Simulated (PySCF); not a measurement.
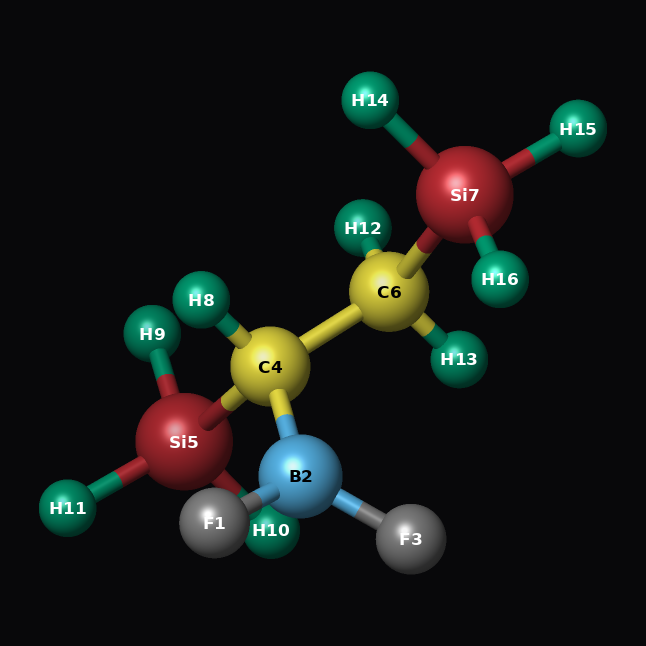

The computed structure is the end point of a GFN2-xTB optimisation. No frequency run is at hand to confirm it as a minimum. Method: B3LYP/pcJ-1 indirect spin-spin coupling, non-relativistic, gas phase (PySCF 2.14.0). Isotopes: 11B, 13C, 19F, 1H, 29Si.

Give the spin–spin coupling constants of these pairs, with the number of bonds between them: B2/C4, B2/F3, Si5/H9, Si5/H10, Si7/H15, F1/F3, B2/C6, F3/C4, C4/Si7, Si5/H8, Si7/H12, F1/Si5, B2/H9, F3/Si5.

```json
{"pair": "B2, C4", "bonds apart": "1", "J (Hz)": "82.9"}
{"pair": "B2, F3", "bonds apart": "1", "J (Hz)": "−132.3"}
{"pair": "Si5, H9", "bonds apart": "1", "J (Hz)": "−220.0"}
{"pair": "Si5, H10", "bonds apart": "1", "J (Hz)": "−217.0"}
{"pair": "Si7, H15", "bonds apart": "1", "J (Hz)": "−206.6"}
{"pair": "F1, F3", "bonds apart": "2", "J (Hz)": "−191.5"}
{"pair": "B2, C6", "bonds apart": "2", "J (Hz)": "−1.4"}
{"pair": "F3, C4", "bonds apart": "2", "J (Hz)": "24.0"}
{"pair": "C4, Si7", "bonds apart": "2", "J (Hz)": "1.4"}
{"pair": "Si5, H8", "bonds apart": "2", "J (Hz)": "9.8"}
{"pair": "Si7, H12", "bonds apart": "2", "J (Hz)": "3.8"}
{"pair": "F1, Si5", "bonds apart": "3", "J (Hz)": "−2.4"}
{"pair": "B2, H9", "bonds apart": "3", "J (Hz)": "4.8"}
{"pair": "F3, Si5", "bonds apart": "3", "J (Hz)": "−1.2"}
```

Density functionals are unreliable for couplings to fluorine, so those rows may be far off.

The geometry is semi-empirical. Around B, Si such bond lengths and angles can be off by a tenth of an ångström or more and by several degrees, and values that hang on the shape move with them.

Time and hardware: the B3LYP/pcJ-1 indirect spin-spin coupling run behind this (16 atoms in its input) took 2 min of wall time on one thread of Arm Neoverse V2, with a peak memory of 1.2 GiB. The host was shared, so the time is rough.
